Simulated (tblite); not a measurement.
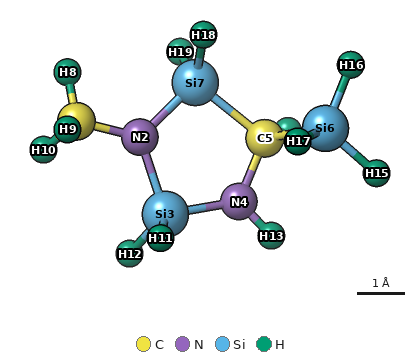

The structure (ball-and-stick view, seen on its broad side; atoms are numbered from 1 in the order of the input).

## Frequency calculation of C$_{2}$H$_{12}$N$_{2}$Si$_{3}$

The run: frequency calculation of C$_{2}$H$_{12}$N$_{2}$Si$_{3}$. Method and program: GFN2-xTB harmonic vibrations, gas phase (tblite 0.8.0).

It belongs to a series of runs on one base structure; here: NH inserted into a Si-C bond.

Input file
```
{"job": {"kind": "ir", "xc": "GFN2-xTB", "basis": "xTB"}, "charge": 0, "multiplicity": 1}
C     -2.609958     0.535274     0.624448
N     -1.319915     0.221439     0.070752
Si    -0.932189    -1.400143    -0.422069
N      0.610555    -1.066575    -1.069675
C      1.287561     0.181010    -0.727618
Si     2.694165    -0.122797     0.518128
Si    -0.063833     1.379433    -0.114213
H     -2.716321     1.611564     0.746064
H     -2.744073     0.062851     1.602109
H     -3.408126     0.179273    -0.030957
H     -0.988797    -2.292431     0.749333
H     -1.839016    -1.866961    -1.475992
H      1.228925    -1.805882    -1.360256
H      1.728799     0.588467    -1.646825
H      3.670369    -1.042186    -0.084581
H      3.355830     1.147451     0.820698
H      2.168764    -0.739373     1.736386
H      0.279364     2.026429     1.160608
H     -0.411909     2.412408    -1.103801
```

The first line tells a small driver script what to run in tblite; the rest is the geometry in Å.

Launch command:
```bash
OMP_NUM_THREADS=1 python <driver script> task.json out
```

The program's output
```
mode    cm-1     km/mol
  1     -62.6      1.49
  2      45.9      0.27
  3      85.1      0.81
  4     123.5      0.11
  5     167.7      0.19
  6     181.3      7.39
  7     249.6      1.39
  8     269.0      0.91
  9     335.3      1.80
 10     394.4     61.39
 11     460.9     25.64
 12     483.9     15.00
 13     497.6     11.34
 14     509.7     17.14
 15     523.5     38.30
 16     549.9    136.87
 17     555.6     33.53
 18     581.3     27.08
 19     646.8     67.39
 20     678.7    113.97
 21     743.9    309.73
 22     770.5    337.08
 23     787.1    342.76
 24     799.1    118.07
 25     817.1    307.23
 26     824.1    211.76
 27     851.4    146.20
 28     874.7    182.76
 29     933.6    207.91
 30    1088.4     27.23
 31    1105.3      0.55
 32    1127.0     68.11
 33    1173.4     72.67
 34    1210.7     29.93
 35    1227.8    141.65
 36    1325.0     78.30
 37    1427.4      1.43
 38    1499.0      1.15
 39    1509.5      2.83
 40    2146.5    236.05
 41    2165.0    645.48
 42    2203.5    162.75
 43    2209.6    384.33
 44    2227.7    325.67
 45    2257.0    339.37
 46    2266.4    331.41
 47    2852.6     85.27
 48    2919.8     58.73
 49    2955.4     66.60
 50    3008.7     41.26
 51    3460.0      6.25
```

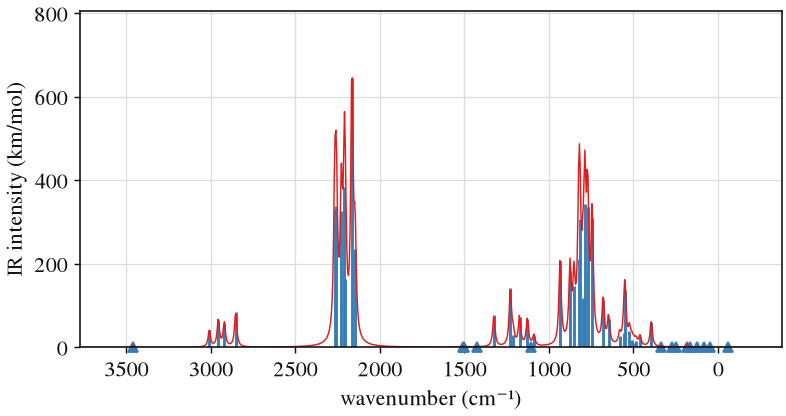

Harmonic infrared spectrum, unscaled: sticks (degenerate modes added up, dark ones marked on the axis) with a Lorentzian envelope of 16 cm⁻¹ full width, scaled to the tallest stick; imaginary modes are drawn at negative wavenumbers. 51 modes from 63i to 3460 cm⁻¹, 1 imaginary beyond 8i (63i cm⁻¹): not a clean minimum; so soft a mode can be a shallow saddle, an incomplete relaxation or noise of the force constants. The strongest line is at 2165 cm⁻¹ (645 km/mol).

Results in brief

- outcome: converged
- total energy: −584.8380 eV
- zero-point energy: 83.0680 kcal/mol
- hardware: 1 CPU thread, shared host
- wall time: 2.9 s
- peak memory: 0.18 GiB

Hardware used: one thread of Intel Xeon at 2.5 GHz. The machine was shared with other jobs.
